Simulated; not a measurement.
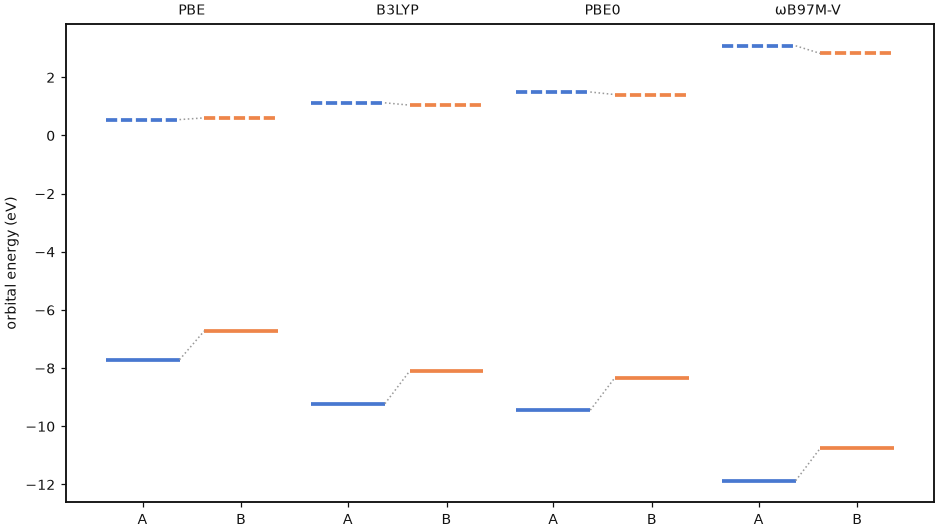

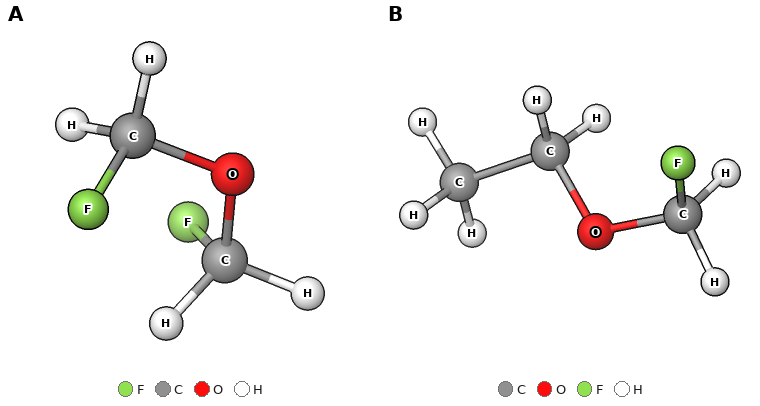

One change: A, C₂H₄F₂O (SMILES FCOCF), becomes B, C₃H₇FO (SMILES CCOCF). F on C is replaced by CH₃. HOMO (solid) and LUMO (dashed) computed in def2-TZVPP at PBE0-D4/def2-TZVP geometries, both minima by their frequencies, gas phase. Empty levels above zero depend strongly on the basis.

**What does the change do to HOMO and LUMO?**

PBE: the HOMO rises by 0.99 eV, the LUMO rises by 0.06 eV, and the separation goes from 8.26 to 7.33 eV. B3LYP: the HOMO rises by 1.12 eV, the LUMO falls by 0.08 eV, and the separation goes from 10.35 to 9.15 eV. PBE0: the HOMO rises by 1.12 eV, the LUMO falls by 0.09 eV, and the separation goes from 10.94 to 9.73 eV. ωB97M-V: the HOMO rises by 1.12 eV, the LUMO falls by 0.26 eV, and the separation goes from 14.95 to 13.57 eV.

**Do the functionals agree on the effect?**

Not on every direction; the HOMO shift lies between 0.99 and 1.12 eV and the LUMO shift between −0.26 and 0.06 eV, while the separations themselves differ by up to 6.7 eV between functionals.

Caveats: one conformer of each flexible molecule.
